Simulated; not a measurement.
System: K(100).

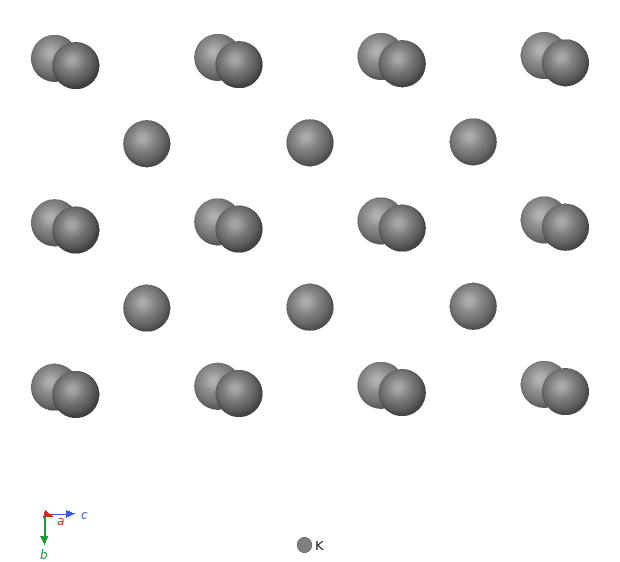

The structure (potassium grey). 1×2×1 cells are drawn. Some periodic images of atoms are drawn too.

The cell holds 7 atoms: 7 K. Its edges and angles: a = 5.230 Å, b = 5.230 Å, c = 33.690 Å, α = 90.0°, β = 90.0°, γ = 90.0°. Vacuum lies along c.

```xyz
7
Lattice="5.2300 0.0000 0.0000 0.0000 5.2300 0.0000 0.0000 0.0000 33.6900" Properties=species:S:1:pos:R:3
K     0.0000    0.0000    9.0000
K     2.6150    2.6150   11.6150
K     0.0000    0.0000   14.2300
K     2.6150    2.6150   16.8450
K     0.0000    0.0000   19.4600
K     2.6150    2.6150   22.0750
K     0.0000    0.0000   24.6900
```

Computed with an electronic-structure code: plane-wave DFT, PBE, built-in PAW. Run with metal K, face 100, setting PBE, built-in PAW (420 eV).

Running mean over 2.615 Å of the planar mean; the ramp of the sawtooth is left out.

Q: Give the electron's electrostatic potential energy less the Fermi level against z at this level of theory.

In the vacuum the potential turns flat, and its height over the Fermi level, 2.25 eV, is the work function of the face beside that plateau.

Electron's electrostatic potential energy less the Fermi level against z:

```
z (Å)  electron's electrostatic potential energy less the Fermi level (eV)
  5.0                                                                 2.22
  7.5                                                                0.930
 10.0                                                               -0.743
 12.5                                                               -0.695
 15.0                                                               -0.697
 17.5                                                               -0.710
 20.0                                                               -0.697
 22.5                                                               -0.686
 25.0                                                               -0.648
 27.5                                                                 2.07
 30.0                                                                 2.25
```

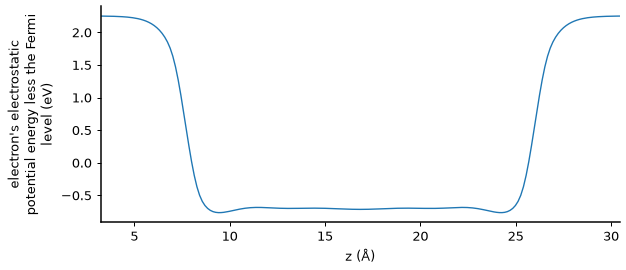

Electron's electrostatic potential energy less the Fermi level against z.

Wall times in the study that this comes from, which may hold more runs than are used here (K, 7 atoms, k-mesh 8×8×1), all on 2 threads of Arm Neoverse N1, shared host:

| run | level | cutoff | wall time |
| --- | --- | --- | --- |
| SCF | PBE | 420 eV | 59 s |
| SCF | LDA | 420 eV | 57 s |
| SCF | PBEsol | 420 eV | 59 s |
| SCF | RPBE | 420 eV | 63 s |
| SCF | r2SCAN | 500 eV | 2.5 min |
| SCF | PBE | 690 eV | 2.5 min |
| SCF | PBE | 850 eV | 3.2 min |
| SCF | LDA | 979.6 eV | 3.9 min |
| relaxation of atoms | PBE | 420 eV | 2.9 min |

[Logs are printed without paths, hosts, clocks, repeated set-up lines and the standing remarks that a program may print on its own settings, such as how far it seeks lower states.]

[Hosts, paths, dates, database ids (printed as entryN), source tags and the programs' standing remarks are cut or masked in the printed files.]

[Maps of the electrostatic potential energy from the program leave out the sawtooth potential of an applied field or a dipole correction, so their vacuum need not be flat; planar profiles and work functions include it.]
